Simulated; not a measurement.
# MgSnO2: a trial structure relaxed

Where does this trial cell of MgSnO2 go when cell and atoms are let free?

Method: DFT PBE, scalar-relativistic, plane waves, PAW.

**1. The starting structure**

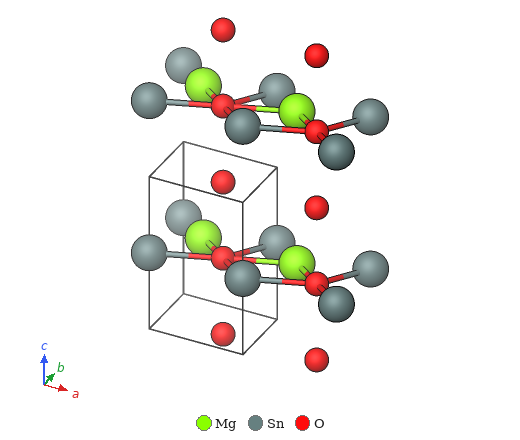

The starting structure, seen slightly off an axis (magnesium green, tin teal, oxygen red). 2×1×2 cells are drawn. Atoms on the faces are drawn again on the opposite ones.

Coordinates:

```xyz
4
Lattice="4.1731 0.0000 0.0000 -2.0865 3.6140 0.0000 0.0000 0.0000 4.9907" Properties=species:S:1:pos:R:3 pbc="T T T"
Mg    0.0000    2.4093    2.4954
Sn    0.0000    0.0000    2.4954
O     2.0865    1.2047    2.4954
O     2.0865    1.2047    0.0000
```

Recipe of the guess: random cell by space group and Wyckoff sites (P-6m2, No. 187). Its size is a rough estimate.

**2. Probe: one point on a coarse mesh**

input.yaml

```yaml
crystal:
  lattice:
    - [4.17309752, 0.0, 0.0]
    - [-2.08654876, 3.61400847, 0.0]
    - [0.0, 0.0, 4.99071585]
  atoms:
    - { symbol: Mg, position: [0.33333333, 0.66666667, 0.5] }
    - { symbol: Sn, position: [0.0, 0.0, 0.5] }
    - { symbol: O, position: [0.66666667, 0.33333333, 0.5] }
    - { symbol: O, position: [0.66666667, 0.33333333, 0.0] }
basis:
  ecutwfc: 420
kpoints:
  mp_grid: { grid: [6, 6, 4] }
hamiltonian:
  xc: pbe
scf:
  occupations: { method: gaussian, width: 0.1 }
  lower_state_search: "off"
output:
  forces: true
  stress: true
  eigenvalues: true
```

Command:

```
> dft run input.yaml --threads 1 --pin off --max-ram 2560MiB --backend cpu --events-out ev --progress --plain --runs-dir out
```

Output, shortened:

```text
Warning: RAYON_NUM_THREADS=1 ignored (pool sized by the plan → 1); use --threads N
[...]
Pseudopotentials: kind: paw
Pseudopotential: Mg, paw, valence charge 10, recommended cutoff 420 eV (normal), Mg.paw
Pseudopotential: Sn, paw, valence charge 14, recommended cutoff 420 eV (normal), Sn.paw
Pseudopotential: O, paw, valence charge 6, recommended cutoff 420 eV (normal), O.paw
Functional definition: PBE
[...]
Crystal: 4 atoms, lattice volume = 75.268 Å³
Basis set: ecut = 420 eV, 1451 PW (Γ), exchange–correlation on 60×60×72 points (8 copies of the dense FFT grid, shifted against one another)
Bands: 22, of which v1, the nominal top of the filled ones, is band 18 counted from 1 (17 counted from 0)
Symmetry: 12 space group operations
Space group: P-6m2 (ITA 187), of the structure as read, at distance tolerance 4.2e-5 Å
k-points: 21 of 144 (time reversal used)
[...]
SCF iter   1: F=—  HF=-9074.293202 eV  |F-HF|=—  |Δ(HF+E_count)|=         —  Δρ=1.34e-2  dr2=1.52e-1  ethr=1.77e-3  ⟨swp⟩=6.3  Hψ=2278  notcnv=0
[...]
SCF iter   9: F=-9074.275133 eV  HF=-9074.275133 eV  |F-HF|=2.73e-8  |Δ(HF+E_count)|=   8.77e-9  Δρ=7.22e-6  dr2=5.95e-8  ethr=2.78e-10  ⟨swp⟩=3.9  Hψ=1839  notcnv=0
[...]
SCF converged after 9 iterations
Free energy (F): -9074.275133 eV
[...]
E sigma→0 (E₀):  -9074.262623 eV
Entropy (-TS):   -0.025019 eV (-6.255 meV/atom)
Fermi energy:    5.784161 eV
[...]
--- Forces (eV/Å), atoms counted from 1 ---
  atom   1  Mg     0.00000000     0.00000000     0.00000000
  atom   2  Sn    -0.00000000    -0.00000000     0.00000000
  atom   3  O      0.00000000     0.00000000     0.00000000
  atom   4  O     -0.00000000     0.00000000     0.00000000
[...]
--- Stress (GPa, compression-positive) ---
       19.672770       0.000000      -0.000000
        0.000000      19.672770      -0.000000
       -0.000000      -0.000000     -10.427378
  P = ⅓ Tr σ = 9.6394 GPa (96.394 kbar)
--- Band table (eV; the first three rows and the last of 21) ---
  k-point 0: bands = ["-71.4940", "-38.2782", "-38.2782", "-38.2164", "-16.9223", "-16.9223", "-16.8882", "-16.7849", "-16.7849", "-13.0084", "-9.6028", "-1.7623", "0.8127", "0.8127", "1.0352", "5.2589", "5.2589", "6.0289", "6.5118", "6.5118", "7.0367", "10.0548"]
[...]
```

Wall time 2 s (1 thread of Intel Xeon 6975P-C (Granite Rapids), shared host); peak memory 0.41 GiB.

From the probe: pressure 9.6 GPa, largest force 0.00 eV/Å, gap on this mesh none (metal). A guess like this is first relaxed loosely on the coarse mesh.

**3. A loose first relaxation**

Edit input.yaml of step 2 so:

```diff
@@ -23 +23,6 @@
   eigenvalues: true
+relax:
+  adjacent_minimum: "off"
+  f_tol: 0.04
+  max_steps: 70
+  cell: { stress_tol: 0.4 }
```

Command:

```
> dft run input.yaml --threads 1 --pin off --max-ram 2560MiB --backend cpu --events-out ev --progress --plain --runs-dir out
```

Output:

```text
Warning: RAYON_NUM_THREADS=1 ignored (pool sized by the plan → 1); use --threads N
Engine: dft, x86_64-unknown-linux-gnu
[... 5 set-up lines as earlier in the session ...]
  parameter kappa = 0.804
  parameter beta = 0.06672455060314922
  exchange = pbe_x(kappa = kappa, mu = beta*pi^2/3)
  correlation = pbe_c(beta = beta)
Crystal: 4 atoms, lattice volume = 75.268 Å³
Basis set: ecut = 420 eV, 1451 PW (Γ), exchange–correlation on 60×60×72 points (8 copies of the dense FFT grid, shifted against one another)
Bands: 22, of which v1, the nominal top of the filled ones, is band 18 counted from 1 (17 counted from 0)
[... 2 set-up lines as earlier in the session ...]
k-points: 21 of 144 (time reversal used)
Non-local potential: Mg, projectors of the file, l = 0: 3, l = 1: 2, l = 2: 1
Non-local potential: Sn, projectors of the file, l = 0: 2, l = 1: 2, l = 2: 2, l = 3: 2
Non-local potential: O, projectors of the file, l = 0: 2, l = 1: 2, l = 2: 1
PAW form: soft (Blöchl's): semilocal exchange-correlation on the pseudo side does not see the compensation charge
PAW one-centre angular grid: Mg, 110 points (default); XC on 64 Gauss nodes
PAW one-centre angular grid: Sn, 590 points (default); XC on 64 Gauss nodes
PAW one-centre angular grid: O, 110 points (default); XC on 64 Gauss nodes
Initial density: superposition of atomic densities (neutral atoms: chi_scale 0, normalization atom), corrected by the library's trained network
Initial wavefunctions: pseudopotential atomic-orbital guess
Functional: x = pbe(κ = 0.804, μ = 0.2195149727645171), c = pbe(β = 0.06672455060314922)
SCF iter   1: F=—  HF=-9074.293216 eV  |F-HF|=—  |Δ(HF+E_count)|=         —  Δρ=1.34e-2  dr2=1.52e-1  ethr=1.77e-3  ⟨swp⟩=6.3  Hψ=2273  notcnv=0
preconditioner: auto → LDOS  [metal: Δε(μ)=0.013 eV  Ē_g=14.199 eV  σ=0.100 eV  W_gap=0.08  n_scr=20 (ndim 8)  ℏωp=22.6 eV  f_vac=0.107  D(μ)=4.68/eV (n_scr^D=52)  β→1.0]
SCF iter   2: F=—  HF=-9074.278631 eV  |F-HF|=—  |Δ(HF+E_count)|=   1.46e-2  Δρ=9.21e-3  dr2=6.66e-2  ethr=4.21e-4  ⟨swp⟩=2.0  Hψ=740  notcnv=0
SCF iter   3: F=—  HF=-9074.275510 eV  |F-HF|=—  |Δ(HF+E_count)|=   3.12e-3  Δρ=1.88e-3  dr2=3.47e-3  ethr=1.85e-4  ⟨swp⟩=2.0  Hψ=563  notcnv=0
SCF iter   4: F=—  HF=-9074.275336 eV  |F-HF|=—  |Δ(HF+E_count)|=   1.74e-4  Δρ=1.01e-3  dr2=1.01e-3  ethr=9.64e-6  ⟨swp⟩=1.0  Hψ=462  notcnv=0
SCF iter   5: F=—  HF=-9074.275223 eV  |F-HF|=—  |Δ(HF+E_count)|=   1.13e-4  Δρ=3.33e-4  dr2=1.03e-4  ethr=2.80e-6  ⟨swp⟩=1.7  Hψ=520  notcnv=0
SCF iter   6: F=—  HF=-9074.275211 eV  |F-HF|=—  |Δ(HF+E_count)|=   1.19e-5  Δρ=1.08e-4  dr2=9.87e-6  ethr=2.86e-7  ⟨swp⟩=2.3  Hψ=701  notcnv=0
SCF iter   7: F=—  HF=-9074.275133 eV  |F-HF|=—  |Δ(HF+E_count)|=   7.87e-5  Δρ=4.43e-5  dr2=1.84e-6  ethr=2.74e-8  ⟨swp⟩=2.0  Hψ=746  notcnv=0
SCF iter   8: F=—  HF=-9074.275133 eV  |F-HF|=—  |Δ(HF+E_count)|=   6.65e-8  Δρ=2.63e-5  dr2=6.33e-7  ethr=5.12e-9  ⟨swp⟩=2.0  Hψ=726  notcnv=0
SCF iter   9: F=-9074.275133 eV  HF=-9074.275133 eV  |F-HF|=2.72e-8  |Δ(HF+E_count)|=   9.10e-9  Δρ=7.22e-6  dr2=5.95e-8  ethr=2.78e-10  ⟨swp⟩=3.9  Hψ=1829  notcnv=0
SCF 1 converged in 9 iterations: F = -9074.275133 eV  dr2 = 5.95e-8
relax step   1: F+E_penalty+E_count = -9074.27513258 eV  Δ(F+E_penalty+E_count) = +0.000e0 eV  max|allowed force component| = 8.223e-16 eV/Å  Δτ_max = 0.0000 Å  P = +9.639 GPa  Ω = 75.268 Å³  (9 SCF iters, dr2 threshold 1.00e-7 eV, accepted)
Crystal: 4 atoms, lattice volume = 77.756 Å³
Basis set: ecut = 420 eV, 1521 PW (Γ), exchange–correlation on 60×60×72 points (8 copies of the dense FFT grid, shifted against one another)
Initial density: handed on by an earlier stage of this run
Initial wavefunctions: those handed on with the density
iter 1 solved again at ethr=1.57e-3 eV; its pass at ethr=3.10e-3 eV (dr2=5.66e-1 eV) is discarded
SCF iter   1: F=—  HF=-9075.122645 eV  |F-HF|=—  |Δ(HF+E_count)|=         —  Δρ=2.94e-2  dr2=5.63e-1  ethr=1.57e-3  ⟨swp⟩=1.0  Hψ=2841  notcnv=0
preconditioner: auto → LDOS  [metal: Δε(μ)=0.007 eV  Ē_g=13.911 eV  σ=0.100 eV  W_gap=0.04  n_scr=20 (ndim 8)  ℏωp=22.3 eV  f_vac=0.069  D(μ)=3.26/eV (n_scr^D=22)  β→1.0]
SCF iter   2: F=—  HF=-9075.055612 eV  |F-HF|=—  |Δ(HF+E_count)|=   6.70e-2  Δρ=1.35e-2  dr2=4.43e-2  ethr=1.56e-3  ⟨swp⟩=2.0  Hψ=545  notcnv=0
SCF iter   3: F=—  HF=-9075.058580 eV  |F-HF|=—  |Δ(HF+E_count)|=   2.97e-3  Δρ=2.87e-3  dr2=8.78e-3  ethr=1.23e-4  ⟨swp⟩=2.0  Hψ=829  notcnv=0  defer=1
SCF iter   4: F=—  HF=-9075.058198 eV  |F-HF|=—  |Δ(HF+E_count)|=   3.82e-4  Δρ=9.77e-4  dr2=8.47e-4  ethr=2.44e-5  ⟨swp⟩=1.0  Hψ=461  notcnv=0  defer=1
SCF iter   5: F=—  HF=-9075.058151 eV  |F-HF|=—  |Δ(HF+E_count)|=   4.66e-5  Δρ=4.02e-4  dr2=1.49e-4  ethr=2.35e-6  ⟨swp⟩=1.9  Hψ=515  notcnv=0  defer=1
SCF iter   6: F=—  HF=-9075.058135 eV  |F-HF|=—  |Δ(HF+E_count)|=   1.60e-5  Δρ=7.93e-5  dr2=6.32e-6  ethr=4.14e-7  ⟨swp⟩=1.5  Hψ=477  notcnv=0  defer=1
SCF iter   7: F=—  HF=-9075.058136 eV  |F-HF|=—  |Δ(HF+E_count)|=   2.99e-7  Δρ=5.63e-5  dr2=3.36e-6  ethr=1.75e-8  ⟨swp⟩=2.0  Hψ=620  notcnv=0  defer=1
SCF iter   8: F=-9075.058135 eV  HF=-9075.058136 eV  |F-HF|=2.22e-7  |Δ(HF+E_count)|=   1.46e-7  Δρ=1.73e-5  dr2=2.74e-7  ethr=1.11e-9  ⟨swp⟩=3.9  Hψ=1839  notcnv=0
SCF 2 converged in 8 iterations: F = -9075.058135 eV  dr2 = 2.74e-7
relax step   2: F+E_penalty+E_count = -9075.05813530 eV  Δ(F+E_penalty+E_count) = -7.830e-1 eV  max|allowed force component| = 3.562e-16 eV/Å  Δτ_max = 0.0000 Å  P = +3.303 GPa  Ω = 77.756 Å³  energy of the carried Pulay correction = -5.744e-3 eV  (8 SCF iters, dr2 threshold 4.00e-7 eV, accepted)
Crystal: 4 atoms, lattice volume = 77.007 Å³
Basis set: ecut = 420 eV, 1509 PW (Γ), exchange–correlation on 60×60×72 points (8 copies of the dense FFT grid, shifted against one another)
iter 1 solved again at ethr=1.02e-3 eV; its pass at ethr=3.10e-3 eV (dr2=3.69e-1 eV) is discarded
SCF iter   1: F=—  HF=-9075.519301 eV  |F-HF|=—  |Δ(HF+E_count)|=         —  Δρ=2.11e-2  dr2=3.65e-1  ethr=1.02e-3  ⟨swp⟩=1.0  Hψ=2596  notcnv=0
preconditioner: auto → LDOS  [metal: Δε(μ)=0.024 eV  Ē_g=13.851 eV  σ=0.100 eV  W_gap=0.14  n_scr=20 (ndim 8)  ℏωp=22.4 eV  f_vac=0.045  D(μ)=3.09/eV (n_scr^D=20)  β→1.0]
SCF iter   2: F=—  HF=-9075.456696 eV  |F-HF|=—  |Δ(HF+E_count)|=   6.26e-2  Δρ=7.49e-3  dr2=1.60e-2  ethr=1.01e-3  ⟨swp⟩=2.0  Hψ=550  notcnv=0
SCF iter   3: F=—  HF=-9075.459047 eV  |F-HF|=—  |Δ(HF+E_count)|=   2.35e-3  Δρ=3.39e-3  dr2=1.36e-2  ethr=4.45e-5  ⟨swp⟩=2.0  Hψ=874  notcnv=0  defer=1
SCF iter   4: F=—  HF=-9075.458260 eV  |F-HF|=—  |Δ(HF+E_count)|=   7.87e-4  Δρ=2.03e-3  dr2=2.88e-3  ethr=3.78e-5  ⟨swp⟩=1.5  Hψ=476  notcnv=0  defer=1
SCF iter   5: F=—  HF=-9075.457967 eV  |F-HF|=—  |Δ(HF+E_count)|=   2.93e-4  Δρ=9.37e-4  dr2=7.83e-4  ethr=8.00e-6  ⟨swp⟩=1.0  Hψ=461  notcnv=0  defer=1
SCF iter   6: F=—  HF=-9075.457922 eV  |F-HF|=—  |Δ(HF+E_count)|=   4.54e-5  Δρ=3.30e-4  dr2=8.11e-5  ethr=2.17e-6  ⟨swp⟩=1.9  Hψ=488  notcnv=0  defer=1
SCF iter   7: F=—  HF=-9075.457907 eV  |F-HF|=—  |Δ(HF+E_count)|=   1.47e-5  Δρ=6.78e-5  dr2=5.16e-6  ethr=2.25e-7  ⟨swp⟩=1.8  Hψ=489  notcnv=0  defer=1
SCF iter   8: F=-9075.457906 eV  HF=-9075.457906 eV  |F-HF|=9.19e-8  |Δ(HF+E_count)|=   6.03e-7  Δρ=2.12e-5  dr2=3.06e-7  ethr=1.11e-9  ⟨swp⟩=5.0  Hψ=2416  notcnv=0
SCF 3 converged in 8 iterations: F = -9075.457906 eV  dr2 = 3.06e-7
relax step   3: F+E_penalty+E_count = -9075.45790620 eV  Δ(F+E_penalty+E_count) = -3.998e-1 eV  max|allowed force component| = 3.747e-16 eV/Å  Δτ_max = 0.0000 Å  P = +1.079 GPa  Ω = 77.007 Å³  energy of the carried Pulay correction = -4.532e-3 eV  (8 SCF iters, dr2 threshold 4.00e-7 eV, accepted)
[... from here on, the SCF cycles and remarks between the steps are left out ...]
relax step   4: F+E_penalty+E_count = -9075.78818677 eV  Δ(F+E_penalty+E_count) = -3.303e-1 eV  max|allowed force component| = 5.459e-16 eV/Å  Δτ_max = 0.0000 Å  P = -0.701 GPa  Ω = 75.271 Å³  energy of the carried Pulay correction = -1.144e-3 eV  (8 SCF iters, dr2 threshold 4.00e-7 eV, accepted)
relax step   5: F+E_penalty+E_count = -9076.00735099 eV  Δ(F+E_penalty+E_count) = -2.192e-1 eV  max|allowed force component| = 3.179e-16 eV/Å  Δτ_max = 0.0000 Å  P = -0.587 GPa  Ω = 72.288 Å³  energy of the carried Pulay correction = +5.150e-3 eV  (7 SCF iters, dr2 threshold 4.00e-7 eV, accepted)
relax step   6: F+E_penalty+E_count = -9076.02631680 eV  Δ(F+E_penalty+E_count) = -1.897e-2 eV  max|allowed force component| = 3.377e-16 eV/Å  Δτ_max = 0.0000 Å  P = +0.894 GPa  Ω = 69.499 Å³  energy of the carried Pulay correction = +1.133e-2 eV  (6 SCF iters, dr2 threshold 4.00e-7 eV, accepted)
relax step   7: F+E_penalty+E_count = -9076.04063995 eV  Δ(F+E_penalty+E_count) = -1.432e-2 eV  max|allowed force component| = 2.220e-16 eV/Å  Δτ_max = 0.0000 Å  P = -0.053 GPa  Ω = 70.909 Å³  energy of the carried Pulay correction = +8.166e-3 eV  (6 SCF iters, dr2 threshold 4.00e-7 eV, accepted)
relax step   8: F+E_penalty+E_count = -9076.04110260 eV  Δ(F+E_penalty+E_count) = -4.627e-4 eV  max|allowed force component| = 5.459e-16 eV/Å  Δτ_max = 0.0000 Å  P = -0.092 GPa  Ω = 70.861 Å³  energy of the carried Pulay correction = +8.261e-3 eV  (6 SCF iters, dr2 threshold 4.00e-7 eV, accepted)
relax step   9: F+E_penalty+E_count = -9076.09648693 eV  Δ(F+E_penalty+E_count) = -5.538e-2 eV  max|allowed force component| = 5.366e-16 eV/Å  Δτ_max = 0.0000 Å  P = +0.852 GPa  Ω = 70.861 Å³  stress off target by 1.39e0 GPa  SCF on the basis re-selected at this cell (its energy is not comparable with the rows above)  (6 SCF iters)
relax step  10: F+E_penalty+E_count = -9076.09862293 eV  Δ(F+E_penalty+E_count) = -2.136e-3 eV  max|allowed force component| = 4.811e-16 eV/Å  Δτ_max = 0.0000 Å  P = +0.133 GPa  Ω = 71.559 Å³  energy of the carried Pulay correction = -1.681e-3 eV  (6 SCF iters, dr2 threshold 4.00e-7 eV, accepted)
iter 1 solved again at ethr=2.18e-7 eV; its pass at ethr=3.10e-3 eV (dr2=7.83e-5 eV) is discarded
SCF iter   1: F=—  HF=-9076.100108 eV  |F-HF|=—  |Δ(HF+E_count)|=         —  Δρ=9.62e-5  dr2=8.98e-7  ethr=2.18e-7  ⟨swp⟩=3.6  Hψ=3460  notcnv=0
preconditioner: auto → Kerker (q_TF=auto, 2.433 Å⁻¹)  [metal: Δε(μ)=0.061 eV  Ē_g=13.996 eV  σ=0.100 eV  W_gap=0.33  n_scr=20 (ndim 8)  ℏωp=23.2 eV  f_vac=0.000  D(μ)=1.69/eV (n_scr^D=8)]
SCF iter   2: F=—  HF=-9076.100170 eV  |F-HF|=—  |Δ(HF+E_count)|=   6.18e-5  Δρ=4.72e-5  dr2=1.49e-7  ethr=2.50e-9  ⟨swp⟩=2.0  Hψ=653  notcnv=0
SCF iter   3: F=—  HF=-9076.100179 eV  |F-HF|=—  |Δ(HF+E_count)|=   9.33e-6  Δρ=1.51e-5  dr2=2.03e-8  ethr=4.13e-10  ⟨swp⟩=2.0  Hψ=648  notcnv=0
iter 4 did not close the SCF: its close was put off for the readings that it lacked (scf_convergence_deferred on its scf_iter line)
SCF iter   4: F=-9076.100180 eV  HF=-9076.100180 eV  |F-HF|=9.96e-9  |Δ(HF+E_count)|=   1.00e-6  Δρ=2.05e-6  dr2=1.31e-9  ethr=5.64e-11  ⟨swp⟩=2.0  Hψ=659  notcnv=0
iter 5 did not close the SCF: its close was put off for the readings that it lacked (scf_convergence_deferred on its scf_iter line)
SCF iter   5: F=-9076.100180 eV  HF=-9076.100180 eV  |F-HF|=0.00e0  |Δ(HF+E_count)|=   1.03e-8  Δρ=4.01e-7  dr2=2.05e-10  ethr=3.63e-12  ⟨swp⟩=2.2  Hψ=695  notcnv=0
SCF iter   6: F=-9076.100180 eV  HF=-9076.100180 eV  |F-HF|=9.09e-12  |Δ(HF+E_count)|=  4.18e-11  Δρ=1.05e-7  dr2=1.39e-11  ethr=1.00e-12  ⟨swp⟩=2.3  Hψ=1457  notcnv=0
SCF 11 converged in 6 iterations: F = -9076.100180 eV  dr2 = 1.39e-11
relax step  11: F+E_penalty+E_count = -9076.10018027 eV  Δ(F+E_penalty+E_count) = -1.557e-3 eV  max|allowed force component| = 3.377e-16 eV/Å  Δτ_max = 0.0000 Å  P = +0.174 GPa  Ω = 71.559 Å³  stress off target by 2.56e-1 GPa  SCF on the basis re-selected at this cell (its energy is not comparable with the rows above)  (6 SCF iters)
basis re-selected at this cell: Δ(F+E_penalty+E_count) = -1.557e-3 eV, ΔP = +0.041 GPa vs the last step (what re-selecting the basis moved, of the pressure what is left beyond the Pulay correction that the steps carried, after the strain that the cell walked since its last selection, with what the two solves' SCF thresholds leave and, on support functions, any second-order correction that the steps lacked; it is no measure of the basis error at this ecutwfc). This SCF's stress stands 2.56e-1 GPa from its target on what of the cell is left free (relax.cell.stress_tol is 4.00e-1 GPa) and its largest allowed force component is 3.38e-16 eV/Å (relax.f_tol is 4.00e-2 eV/Å): within both
SCF converged after 6 iterations
Free energy (F): -9076.100180 eV
Harris-Foulkes:  -9076.100180 eV  (|F-HF|=9.09e-12)
Internal energy: -9076.091721 eV  (E = F + TS)
E sigma→0 (E₀):  -9076.095951 eV
Entropy (-TS):   -0.008459 eV (-2.115 meV/atom)
Fermi energy:    6.478508 eV
--- Per-component energies (eV) ---
  E_band       = -509.080069
  E_kinetic    = 599.861775
  E_local      = -3327.122307  (includes V_loc(G=0)·N_el)
  E_nonlocal   = 159.700948
  E_hartree    = 1411.625720
  E_xc         = -556.547706
  E_vxc        = -317.892601  (∫ρ·V_xc dr)
  E_paw        = -4738.880178  (= ΣΔE_a)
  E_vpaw       = -446.883802  (= ΣTr[D̂ρ^β])
  E_aug_tail   = 0.004409  (compensation charges beyond the density's cutoff)
  E_ewald      = -2624.734381
  E_smearing   = -0.008459  (= −TS)
  E_closure    = 0.000000  (closes the sum)
  Σ components = -9076.100180   (vs F -9076.100180, Δ=0.00e0)
--- Forces (eV/Å), atoms counted from 1 ---
  atom   1  Mg    -0.00000000     0.00000000     0.00000000
  atom   2  Sn    -0.00000000    -0.00000000    -0.00000000
  atom   3  O      0.00000000    -0.00000000    -0.00000000
  atom   4  O      0.00000000    -0.00000000    -0.00000000
  max |Σ_I F_I| component: 1.67e-16 eV/Å
--- Stress (GPa, compression-positive) ---
        0.255710      -0.000000      -0.000000
       -0.000000       0.255710      -0.000000
       -0.000000      -0.000000       0.011016
  P = ⅓ Tr σ = 0.1741 GPa (1.741 kbar)
--- Band table (eV; the first three rows and the last of 21) ---
  k-point 0: bands = ["-69.9668", "-36.7297", "-36.7241", "-36.7241", "-15.4309", "-15.3570", "-15.3570", "-15.3564", "-15.3564", "-12.1714", "-8.2256", "-1.0355", "0.8579", "2.3450", "2.3450", "5.9793", "5.9793", "6.8939", "6.8939", "8.9404", "9.1096", "9.9760"]
  k-point 1: bands = ["-69.9668", "-36.7302", "-36.7240", "-36.7240", "-15.4164", "-15.3607", "-15.3607", "-15.3565", "-15.3565", "-11.8230", "-9.0072", "-0.6809", "2.2495", "2.6213", "2.6213", "5.5162", "5.5162", "6.5216", "7.1938", "7.1938", "8.6210", "9.7484"]
  k-point 2: bands = ["-69.9668", "-36.7308", "-36.7240", "-36.7240", "-15.4018", "-15.3650", "-15.3650", "-15.3560", "-15.3560", "-11.1987", "-9.9982", "-0.2128", "3.0080", "3.0080", "4.2708", "4.9486", "4.9486", "5.7175", "5.8552", "7.5647", "7.5647", "11.2360"]
  k-point 20: bands = ["-69.9668", "-36.7308", "-36.7242", "-36.7240", "-15.3836", "-15.3686", "-15.3685", "-15.3667", "-15.3527", "-11.1093", "-9.9648", "-0.7620", "1.6456", "3.7174", "4.3703", "4.8640", "5.1593", "5.6796", "7.0369", "7.2589", "7.4596", "9.3361"]
--- Relaxed structure (9 steps of the walk, 9 accepted, 2 SCFs on fresh bases) ---
  F+E_penalty+E_count = -9076.10018027 eV   max|allowed force component| = 3.377e-16 eV/Å   (the final SCF, on the basis selected at the relaxed cell)
  cell:  # Å, volume = 71.5595 Å³
    - [4.600250479556885, 4.742350473971851e-17, 1.284889986887753e-33]
    - [-2.3001252397784424, 3.9839337790678098, -7.920249766319756e-35]
    - [1.5366333491398194e-33, 7.778020656139828e-34, 3.9045721608761963]
  atoms:
    - { symbol: Mg, position: [0.3333333333333333, 0.6666666666666666, 0.49999999999999994] }
    - { symbol: Sn, position: [1.8503717111551798e-17, -9.251858504077117e-18, 0.49999999999999994] }
    - { symbol: O, position: [0.6666666666666666, 0.3333333333333333, 0.49999999999999994] }
    - { symbol: O, position: [0.6666666666666666, 0.3333333333333333, 0.0] }
```

Wall time 23 s (1 thread of Intel Xeon 6975P-C (Granite Rapids), shared host); peak memory 0.43 GiB.

Relaxation path:

```
step  E - E(step 1) (eV/cell)  largest force component (eV/Å)  pressure (GPa)  volume (Å³)
   1                   0.0000                          0.0000            9.64        75.27
   2                  -0.7830                          0.0000            3.30        77.76
   3                  -1.1828                          0.0000            1.08        77.01
   4                  -1.5131                          0.0000           -0.70        75.27
   5                  -1.7322                          0.0000           -0.59        72.29
   6                  -1.7512                          0.0000            0.89        69.50
   7                  -1.7655                          0.0000           -0.05        70.91
   8                  -1.7660                          0.0000           -0.09        70.86
   9                  -1.8214                          0.0000            0.85        70.86
  10                  -1.8235                          0.0000            0.13        71.56
  11                  -1.8250                          0.0000            0.17        71.56
```

Step 1 is the start. Steps 9, 11 each repeat the geometry before them on a plane-wave basis chosen anew, so the energy can jump there without any move.

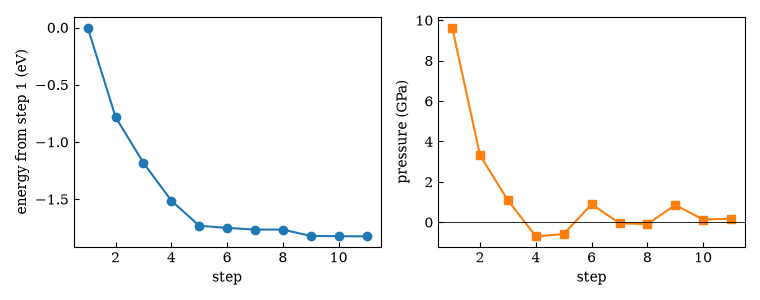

Energy and pressure along the relaxation.

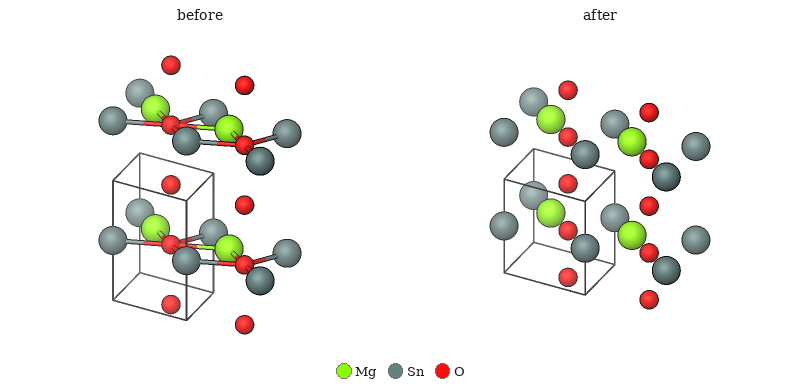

The structure before (left) and after (right) the relaxation, drawn at the same scale.

|  | before | after | change |
| --- | --- | --- | --- |
| a (Å) | 4.173 | 4.600 | +10.2 % |
| b (Å) | 4.173 | 4.600 | +10.2 % |
| c (Å) | 4.991 | 3.905 | -21.8 % |
| volume (Å³/atom) | 18.82 | 17.89 | -4.9 % |
| shortest distance (Å) | 2.409 | 1.952 | -19.0 % |
| space group (0.01 Å) | P-6m2 | P-6m2 | same |

Forces and stress were held to the start's 12 operations: a distortion of lower symmetry was not tested.

(Part 1 of 2 ends here.)
